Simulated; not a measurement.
# Charge states of Be_Al in AlN

Be on an Al site (Be_Al) in AlN (F4̄3m), in a supercell of 54 atoms. The energies are r²SCAN results of an electronic-structure code. Formation energies are given with chemical potentials of the pure elements. For Al that is the Al-rich limit. Other conditions shift all charge states alike, by an amount that depends on the compounds of Be too. Each straight piece belongs to one charge state, whose charge is the slope; dots mark the transition levels.

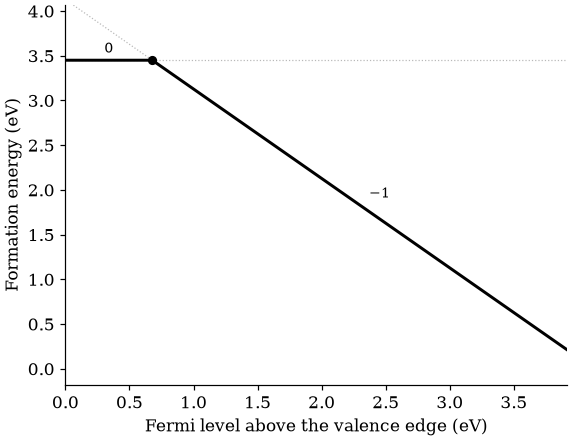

**Which charge state is the lowest with the Fermi level 2.4 eV above the valence edge, and what does the defect cost there?** −1, at 1.73 eV.

**Where is the level ε(0/−1)?** 0.68 eV above the valence edge, which is 3.24 eV below the conduction edge.

**Does it act as a donor or an acceptor when the Fermi level is in the middle of the gap?** As an acceptor: it is negatively charged.

Charge states from +1 to −1 were run. In charge state +1 carriers would sit in a band of the host, so it is left out. The corrections for finite cell size reach 0.43 eV. The gap is 3.92 eV in r²SCAN, as a rule still less than the measured one. Be is taken from the pure element. If one of its compounds is more stable under these conditions, the defect costs more, by the same amount in every charge state. The host's structure is taken as given; whether AlN has it at room conditions isn't tested.

Unless a measurement is named, the values are calculated.

Wall times in the study that this comes from, which may hold more runs than are used here, all on 4 threads of Arm Neoverse V1, shared host:

| run | level | formula | atoms | charge | k-mesh | cutoff | runs | wall time |
| --- | --- | --- | --- | --- | --- | --- | --- | --- |
| relaxation of atoms | r2SCAN | BeAl26N27 | 54 | -1 | 1×1×1 | 500 eV | 1 | 46 s |
| relaxation of atoms | r2SCAN, spin-polarised | BeAl26N27 | 54 | 0 | 1×1×1 | 500 eV | 1 | 3.1 min |
| relaxation of atoms | r2SCAN | BeAl26N27 | 54 | +1 | 1×1×1 | 500 eV | 1 | 93 s |
| relaxation of atoms | r2SCAN, spin-polarised | BeAl26N27 | 54 | +1 | 1×1×1 | 500 eV | 1 | 2.9 min |
| relaxation of atoms and bands | r2SCAN | AlN | 2 | 0 | 3×3×3 | 500 eV | 1 | 2.3 s |
| SCF, from a saved state | r2SCAN | BeAl26N27 | 54 | -1 | 2×2×2 | 500 eV | 1 | 44 s |
| SCF, from a saved state | r2SCAN, spin-polarised | BeAl26N27 | 54 | 0 | 2×2×2 | 500 eV | 3 | 97 s to 1.9 min each |
| SCF and fields at the nuclei, from a saved state | r2SCAN, spin-polarised | BeAl26N27 | 54 | 0 | 2×2×2 | 500 eV | 1 | 1.8 min |
| SCF, from a saved state | r2SCAN | BeAl26N27 | 54 | +1 | 2×2×2 | 500 eV | 1 | 53 s |
| SCF and fields at the nuclei, from a saved state | r2SCAN, spin-polarised | BeAl26N27 | 54 | +1 | 2×2×2 | 500 eV | 1 | 2 min |
| SCF and bands | r2SCAN | AlN | 2 | 0 | 6×6×6 | 500 eV | 1 | 1.7 s |
| place-levels (post-processing) | r2SCAN | BeAl26N27 | 54 | 0 | – | – | 1 | 0.47 s |

Each time is that of one step. Some steps read the files of earlier runs, which need not all be listed here.
